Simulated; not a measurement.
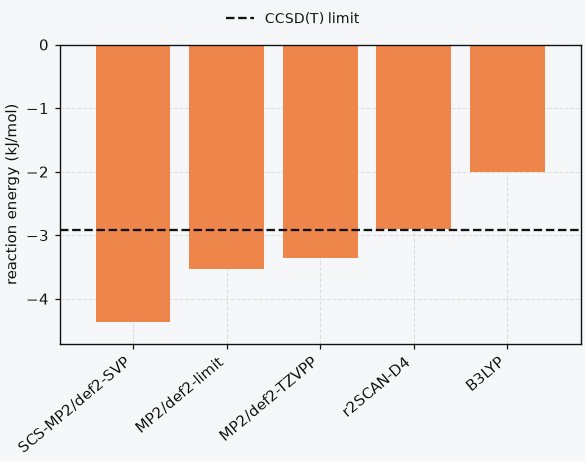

Electronic reaction energy of CH₅FS₂Si (CS[SiH](F)S) + SiH₂SCl₂ (S[SiH](Cl)Cl) → CH₄Cl₂SSi (CS[SiH](Cl)Cl) + SiH₃S₂F (F[SiH](S)S) (SMILES in brackets) at several levels (functionals in def2-TZVPP unless a basis is named), isolated molecules at PBE0-D4 triple-zeta geometries, minima by their frequencies, no zero-point or thermal terms. The line is frozen-core CCSD(T) at the basis limit (MP2 extrapolated from triple and quadruple zeta, plus CCSD(T) less MP2 in a smaller set). No dispersion term is added to B3LYP. The distance of SCS-MP2/def2-SVP and MP2/def2-TZVPP to the limit includes basis error.

Question: What do zero-point energy and temperature add?

Answer: Zero-point change 0.4 kJ/mol; at 298.15 K and 1 bar the CCSD(T) limit plus thermal terms gives an enthalpy of reaction of −2.8 and a free energy of −1.3 kJ/mol (harmonic PBE0-D4 modes, ideal gas).

Question: What range do the values span, the line included?

Answer: From −4.4 kJ/mol (SCS-MP2/def2-SVP) to −2.0 kJ/mol (B3LYP).

Known limits of this run: one conformer of each flexible molecule.
